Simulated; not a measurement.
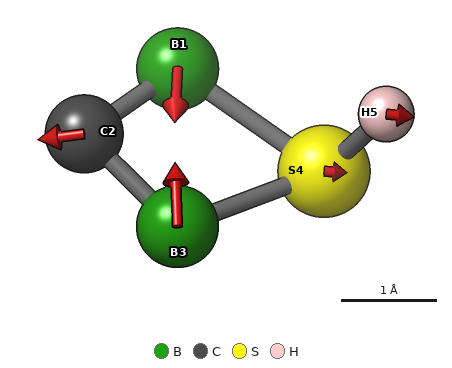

This is a relaxation of CHB2S (charge +1). The starting structure is drawn; red arrows show the displacements, 5 times their true length. The two geometries are superimposed by the best rigid fit.

Style: ball-and-stick. Shown at a tilt.

The calculation used an electronic-structure code, RKS PBE0-D4/def2-TZVP. (force threshold 0.005 eV/Å; at most 200 steps)

**Which element moves most?**

Boron: up to 0.15 Å, against 0.10 Å for carbon.

**Describe the change and its energy.**

The largest moves after the best rigid fit, 0.15 Å, are those of B1 and B3. By element the largest moves are B 0.15 Å, C 0.10 Å, H 0.06 Å, S 0.05 Å. Some distances before and after: B1–B3 1.923 → 1.631 Å, B1–C2 1.404 → 1.372 Å, B1–S4 1.882 → 1.867 Å. Among the angles between lasting bonds that change: B1–C2–B3 86.4° → 73.0°, C2–B1–S4 106.0° → 117.4°, B1–S4–B3 61.4° → 51.8°. After 6 accepted moves (7 points after the start) the energy has fallen by 12.0 kcal/mol. The largest force component goes from 2.7 to 0.0014 eV/Å. The line search rejected the trial step at point 2 of the run. The run took of the order of 40 core-seconds on a shared host.
